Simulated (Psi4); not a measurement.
Excited-state calculation of GaNH$_{2}$F$_{2}$

System: GaNH$_{2}$F$_{2}$, SMILES [NH2][Ga]([F])[F].
Method: TDDFT (PBE)/3-21G, RKS (Psi4 1.11).

The geometry comes from this level: PBE0-D4/def2-TZVP.

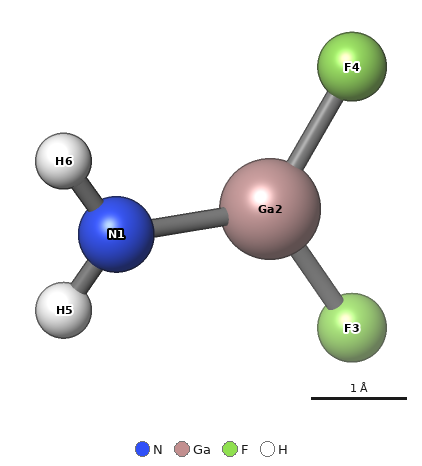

**Figure 1.** The structure (ball-and-stick view, seen at a tilt; atoms are numbered from 1 in the order of the input). Sticks mark near contacts.

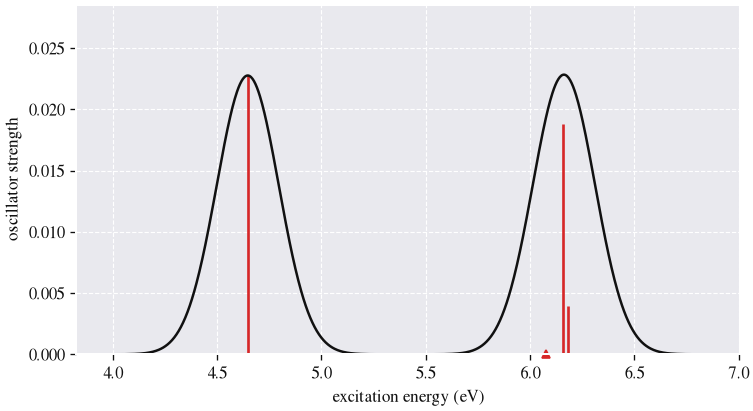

**Figure 2.** Computed excitations as sticks (degenerate states added up, dark ones marked on the axis), with a Gaussian envelope of 0.35 eV full width at half maximum, scaled to the tallest. Of the 4 states the lowest lies at 4.65 eV (f = 0.023); the strongest line is at 4.65 eV, or 267 nm (f = 0.023).

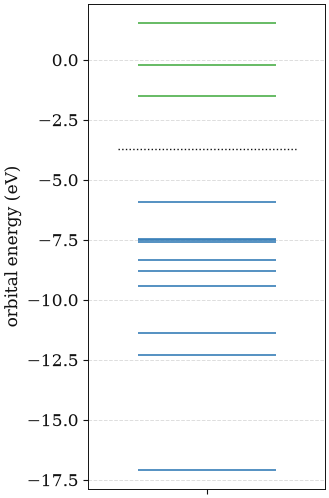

**Figure 3.** Orbital energies near the frontier; the dotted line parts filled from empty levels, and levels within 0.02 eV of each other stand side by side. Highest filled −5.90 eV, lowest empty −1.53 eV, 4.37 eV apart.

These pictures come from the run below.

### Input file (calc.py)
```python
import psi4

psi4.set_memory('1600 MB')
psi4.set_num_threads(1)
psi4.core.set_output_file('f2gah2n.out', False)

geom = psi4.geometry("""
0 1
N     -0.297500     0.963700    -0.172700
Ga     0.284200    -0.715300     0.042000
F      1.685000    -1.101600     0.997700
F     -0.455300    -2.067700    -0.763400
H      0.025100     1.704800     0.425700
H     -1.199500     1.152100    -0.575400
units angstrom
symmetry c1
""")

psi4.set_options({
    'basis': '3-21G',
    'puream': True,
    'scf_type': 'pk',
    'dft_radial_points': 99,
    'dft_spherical_points': 590,
    'save_jk': True,
})

from psi4.driver.procrouting.response.scf_response import tdscf_excitations
E, wfn = psi4.energy("pbe", return_wfn=True)
states = tdscf_excitations(wfn, states=4, tda=False)
for k, s in enumerate(states, 1):
    print(f"root {k}: {s['EXCITATION ENERGY'] * 27.211386:.4f} eV  f = {s['OSCILLATOR STRENGTH (LEN)']:.4f}  {s['SYMMETRY']}")
print(f'pbe energy: {E:.10f} Eh')
```

Run as:
```bash
python calc.py
```

### Log
```
=> Loading Basis Set <=

    Name: 3-21G
    Role: ORBITAL
    Keyword: BASIS

         ---------------------------------------------------------
                                   SCF
                              RKS Reference
                        1 Threads,   1525 MiB Core
         ---------------------------------------------------------

  ==> Geometry <==

    Molecular point group: c1
    Full point group: C1

    Geometry (in Angstrom), charge = 0, multiplicity = 1:

       Center              X                  Y                   Z               Mass
    ------------   -----------------  -----------------  -----------------  -----------------
         N           -0.603349540411     1.721299217554    -0.211555984767    14.003074004430
         GA          -0.021649540411     0.042299217554     0.003144015233    68.925573500000
         F            1.379150459589    -0.344000782446     0.958844015233    18.998403162730
         F           -0.761149540411    -1.310100782446    -0.802255984767    18.998403162730
         H           -0.280749540411     2.462399217554     0.386844015233     1.007825032230
         H           -1.505349540411     1.909699217554    -0.614255984767     1.007825032230

  Running in c1 symmetry.

  Rotational constants: A =      0.20229  B =      0.19051  C =      0.09820 [cm^-1]
  Rotational constants: A =   6064.50525  B =   5711.32641  C =   2943.94754 [MHz]
  Nuclear repulsion =  296.371046276479149

  Charge       = 0
  Multiplicity = 1
  Electrons    = 58
  Nalpha       = 29
  Nbeta        = 29

  ==> Algorithm <==

  SCF Algorithm Type is PK.
  DIIS enabled.
  MOM disabled.
  Fractional occupation disabled.
  Guess Type is SAD.
  Energy threshold   = 1.00e-06
  Density threshold  = 1.00e-06
  Integral threshold = 1.00e-12

  ==> Primary Basis <==

  Basis Set: 3-21G
    Blend: 3-21G
    Number of shells: 29
    Number of basis functions: 53
    Number of Cartesian functions: 54
    Spherical Harmonics?: true
    Max angular momentum: 2

  ==> DFT Potential <==

   => LibXC <=

    Version 7.1.2

   => Composite Functional: PBE <=

    PBE GGA Exchange-Correlation Functional

    Deriv               =              1
    GGA                 =           TRUE
    Meta                =          FALSE

    Exchange Hybrid     =          FALSE
    MP2 Hybrid          =          FALSE

   => Exchange Functionals <=

    1.0000     XC_GGA_X_PBE

   => Correlation Functionals <=

    1.0000     XC_GGA_C_PBE

   => LibXC Density Thresholds  <==

    XC_GGA_C_PBE:  1.00E-12
    XC_GGA_X_PBE:  1.00E-15

   => Molecular Quadrature <=

    Radial Scheme          =       TREUTLER
    Pruning Scheme         =           NONE
    Nuclear Scheme         =       TREUTLER

    Blocking Scheme        =         OCTREE
    BS radius alpha        =              1
    Pruning alpha          =              1
    Radial Points          =             99
    Spherical Points       =            590
    Total Points           =         336042
    Total Blocks           =           2453
    Max Points             =            256
    Max Functions          =             50
    Weights Tolerance      =       1.00E-15

  ==> Integral Setup <==

  Using in-core PK algorithm.
   Calculation information:
      Number of atoms:                   6
      Number of AO shells:              29
      Number of primitives:             57
      Number of atomic orbitals:        54
      Number of basis functions:        53

      Integral cutoff                 1.00e-12
      Number of threads:                 1

  Performing in-core PK
  Using 2049192 doubles for integral storage.
  We computed 74822 shell quartets total.
  Whereas there are 94830 unique shell quartets.

  ==> DiskJK: Disk-Based J/K Matrices <==

    J tasked:                  Yes
    K tasked:                   No
    wK tasked:                  No
    Memory [MiB]:              800
    Schwarz Cutoff:          1E-12

  Cached 100.0% of DFT collocation blocks in 0.336 [GiB].

  Minimum eigenvalue in the overlap matrix is 6.7482771047E-02.
  Reciprocal condition number of the overlap matrix is 1.7426946379E-02.
    Using symmetric orthogonalization.

  ==> Pre-Iterations <==

  SCF Guess: Superposition of Atomic Densities via on-the-fly atomic UHF (no occupation information).

   -------------------------
    Irrep   Nso     Nmo
   -------------------------
     A         53      53
   -------------------------
    Total      53      53
   -------------------------

  ==> Iterations <==

                        Total Energy        Delta E     RMS |[F,P]|

   @RKS iter SAD: -2165.63085144437264   -2.16563e+03   0.00000e+00
   @RKS iter   1: -2168.75151896646321   -3.12067e+00   1.72623e-02 ADIIS/DIIS
   @RKS iter   2: -2168.50977358656837    2.41745e-01   2.35728e-02 ADIIS/DIIS
   @RKS iter   3: -2169.15285582077195   -6.43082e-01   7.57161e-03 ADIIS/DIIS
   @RKS iter   4: -2169.21620317715451   -6.33474e-02   2.77832e-03 ADIIS/DIIS
   @RKS iter   5: -2169.22499965758198   -8.79648e-03   1.22128e-03 ADIIS/DIIS
   @RKS iter   6: -2169.22657431639891   -1.57466e-03   1.46583e-04 ADIIS/DIIS
   @RKS iter   7: -2169.22659592452510   -2.16081e-05   3.00878e-05 DIIS
   @RKS iter   8: -2169.22659733770206   -1.41318e-06   2.53886e-06 DIIS
   @RKS iter   9: -2169.22659734238323   -4.68117e-09   1.38663e-06 DIIS
   @RKS iter  10: -2169.22659734429180   -1.90857e-09   1.16438e-07 DIIS
  Energy and wave function converged.

  ==> Post-Iterations <==

   Electrons on quadrature grid:
      Ntotal   =   57.9999926628 ; deviation = -7.337e-06

    Orbital Energies [Eh]
    ---------------------

    Doubly Occupied:

       1A   -368.545698     2A    -45.140269     3A    -39.890465
       4A    -39.889140     5A    -39.888441     6A    -24.082561
       7A    -24.082551     8A    -13.920764     9A     -5.227665
      10A     -3.535779    11A     -3.530319    12A     -3.530265
      13A     -1.010901    14A     -1.004709    15A     -0.779539
      16A     -0.639693    17A     -0.636420    18A     -0.633288
      19A     -0.628422    20A     -0.627719    21A     -0.451384
      22A     -0.418174    23A     -0.345762    24A     -0.323423
      25A     -0.306705    26A     -0.279086    27A     -0.275703
      28A     -0.274609    29A     -0.216983

    Virtual:

      30A     -0.056102    31A     -0.008225    32A      0.056490
      33A      0.062195    34A      0.133253    35A      0.157413
      36A      0.174538    37A      0.180867    38A      0.299474
      39A      0.318017    40A      0.926392    41A      0.938593
      42A      1.025909    43A      1.200624    44A      1.205740
      45A      1.753293    46A      1.785024    47A      1.836351
      48A      1.843342    49A      1.994858    50A      2.004366
      51A      2.188137    52A      3.197850    53A      3.213918

    Final Occupation by Irrep:
              A
    DOCC [    29 ]
    NA   [    29 ]
    NB   [    29 ]

  @RKS Final Energy: -2169.22659734429180

   => Energetics <=

    Nuclear Repulsion Energy =            296.3710462764791487
    One-Electron Energy =               -3618.4835292326279159
    Two-Electron Energy =                1255.9696816006930931
    DFT Exchange-Correlation Energy =    -103.0837959888364281
    Empirical Dispersion Energy =           0.0000000000000000
    VV10 Nonlocal Energy =                  0.0000000000000000
    Total Energy =                      -2169.2265973442918039

Computation Completed

Properties will be evaluated at   0.000000,   0.000000,   0.000000 [a0]

Properties computed using the SCF density matrix

 Multipole Moments:

 ------------------------------------------------------------------------------------
     Multipole            Electronic (a.u.)      Nuclear  (a.u.)        Total (a.u.)
 ------------------------------------------------------------------------------------

 L = 1.  Multiply by 2.5417464519 to convert [e a0] to [Debye]
 Dipole X            :          1.5152410           -2.1139862           -0.5987452
 Dipole Y            :         -4.2491781            5.3773189            1.1281408
 Dipole Z            :          0.4907871           -0.3808689            0.1099183
 Magnitude           :                                                    1.2819047

 ------------------------------------------------------------------------------------

	total time  =          7 seconds =       0.12 minutes

******************************************************************************************
**********                               WARNING                                **********
**********       The names of excited state variables changed between 1.5       **********
**********     and 1.6. For a quick solution, remove the symmetry specifier     **********
**********   from the variable name. For full details, see 'Notes on Psivars'   **********
**********                        in the documentation.                         **********
******************************************************************************************

         ---------------------------------------------------------
                         TDSCF excitation energies
         ---------------------------------------------------------

  ==> Options <==

     Residual threshold  : 1.0000e-04
     Initial guess       : denominators
     Reference           : RHF
     Solver type         : RPA (Hamiltonian)

  ==> Requested Excitations <==

      4 singlet states with A symmetry

  ==> Seeking the lowest 4 singlet states with A symmetry

                        Generalized Hamiltonian Solver

  ==> Options <==

    Max number of iterations        = 60
    Eigenvector tolerance           = 1.0000e-04
    Max number of expansion vectors = 800

  => Iterations <=
                              Max[D[value]]     Max[|R|]   # vectors
  HamiltonianSolver iter   1:   2.28770e-01  6.41775e-02     16
  HamiltonianSolver iter   2:   1.52670e-03  3.17472e-02     20
  HamiltonianSolver iter   3:   1.42042e-04  1.17225e-02     28
  HamiltonianSolver iter   4:   1.31515e-05  4.77529e-03     36
  HamiltonianSolver iter   5:   1.25902e-06  1.99654e-03     44
  HamiltonianSolver iter   6:   1.80886e-07  7.39890e-04     52
  HamiltonianSolver iter   7:   2.16523e-08  3.03003e-04     60
  HamiltonianSolver iter   8:   2.78221e-09  1.17440e-04     66
  HamiltonianSolver iter   9:   4.01575e-10  7.24149e-05     68      Converged

******************************************************************************************
**********                               WARNING                                **********
**********  Length-gauge rotatory strengths are **NOT** gauge-origin invariant  **********
******************************************************************************************

                                    Excitation Energy         Total Energy        Oscillator Strength             Rotatory Strength
     #   Sym: GS->ES (Trans)        au              eV              au          au (length)    au (velocity)    au (length)    au (velocity)
    ---- -------------------- --------------- --------------- --------------- --------------- --------------- --------------- ---------------
     1        A->A (1 A)       0.17078         4.64721        -2169.05582      0.0228          0.0326          0.0000          0.0002
     2        A->A (1 A)       0.22335         6.07779        -2169.00324      0.0002          0.0010         -0.0000         -0.0000
     3        A->A (1 A)       0.22631         6.15831        -2169.00028      0.0188          0.0232          0.0001          0.0001
     4        A->A (1 A)       0.22723         6.18312        -2168.99937      0.0040          0.0302         -0.0001         -0.0001

Contributing excitations and de-excitations
Only contributions with abs(coeff) > 1.00e-01 will be printed:

Excited State    1 (1 A):   0.17078 au   266.79 nm f = 0.0228
  Sums of squares: Xssq =  1.001671e+00; Yssq =  1.670505e-03; Xssq - Yssq =  1.000000e+00
     29a  ->  30a    -0.992878 (98.581%)

Excited State    2 (1 A):   0.22335 au   204.00 nm f = 0.0002
  Sums of squares: Xssq =  1.000221e+00; Yssq =  2.208659e-04; Xssq - Yssq =  1.000000e+00
     27a  ->  30a    -0.298525 ( 8.912%)
     28a  ->  30a    -0.953472 (90.911%)

Excited State    3 (1 A):   0.22631 au   201.33 nm f = 0.0188
  Sums of squares: Xssq =  1.000607e+00; Yssq =  6.074591e-04; Xssq - Yssq =  1.000000e+00
     27a  ->  30a    -0.944579 (89.223%)
     28a  ->  30a     0.292584 ( 8.561%)
     28a  ->  31a     0.104951 ( 1.101%)

Excited State    4 (1 A):   0.22723 au   200.52 nm f = 0.0040
  Sums of squares: Xssq =  1.000911e+00; Yssq =  9.107363e-04; Xssq - Yssq =  1.000000e+00
     26a  ->  30a     0.867110 (75.188%)
     29a  ->  31a    -0.493660 (24.370%)

******************************************************************************************
**********                               WARNING                                **********
**********       The names of excited state variables changed between 1.5       **********
**********     and 1.6. For a quick solution, remove the symmetry specifier     **********
**********   from the variable name. For full details, see 'Notes on Psivars'   **********
**********                        in the documentation.                         **********
******************************************************************************************
```

### Summary

- outcome: converged
- total energy: −2169.226597 hartree
- basis functions: 53
- HOMO: −5.90 eV
- LUMO: −1.53 eV
- dipole moment: 3.26 D
- lowest excitation: 4.65 eV
- hardware: 1 thread of AMD EPYC (Zen 3), 24 GiB of memory available, shared host
- wall time: 29 s
- peak memory: 0.6 GiB
